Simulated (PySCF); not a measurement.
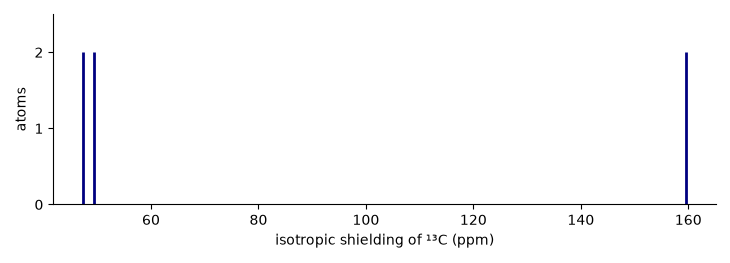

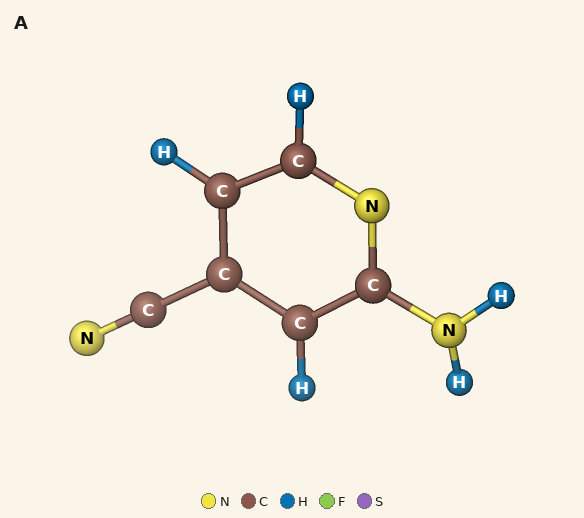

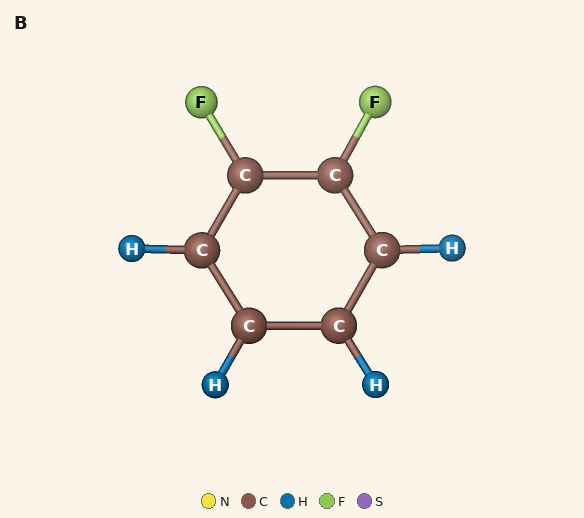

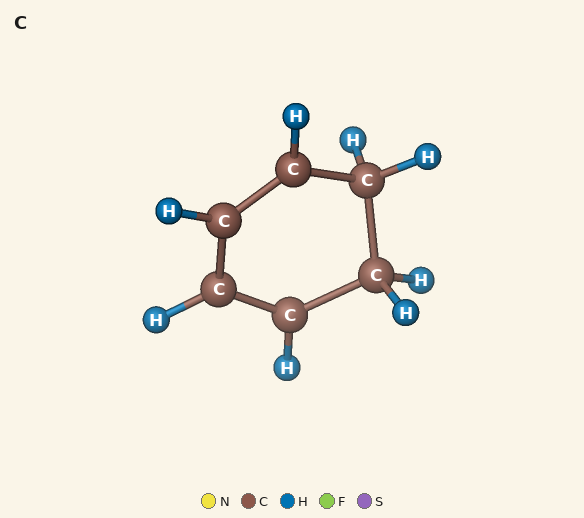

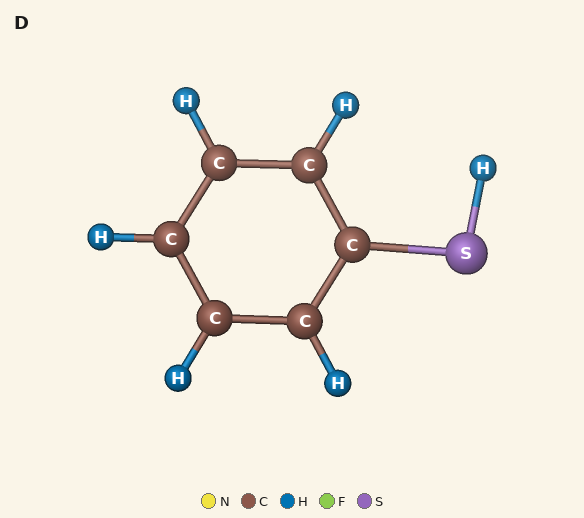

The sticks are computed shieldings of one of the molecules, for one fixed geometry (PBE0-D3(BJ)/def2-TZVP) with near-equal lines merged to their mean. Low shielding means a high chemical shift. Method: GIAO PBE0/pcSseg-2 NMR shielding, non-relativistic, gas phase (PySCF 2.14.0).

Question: Match the spectrum to a structure.

Answer: C, `C1=CCCC=C1`. Its 6 C atoms give lines at 47.4 (2 atoms), 49.3 (2 atoms), 159.5 (2 atoms) ppm.

Time and hardware: 4 timed runs behind this (PBE0/pcSseg-2 NMR shielding; inputs of 12 to 14 atoms) took 26 to 69 s of wall time each, on 2 threads of various AMD EPYC and Intel Xeon processors. The hosts were shared, so the times are rough.
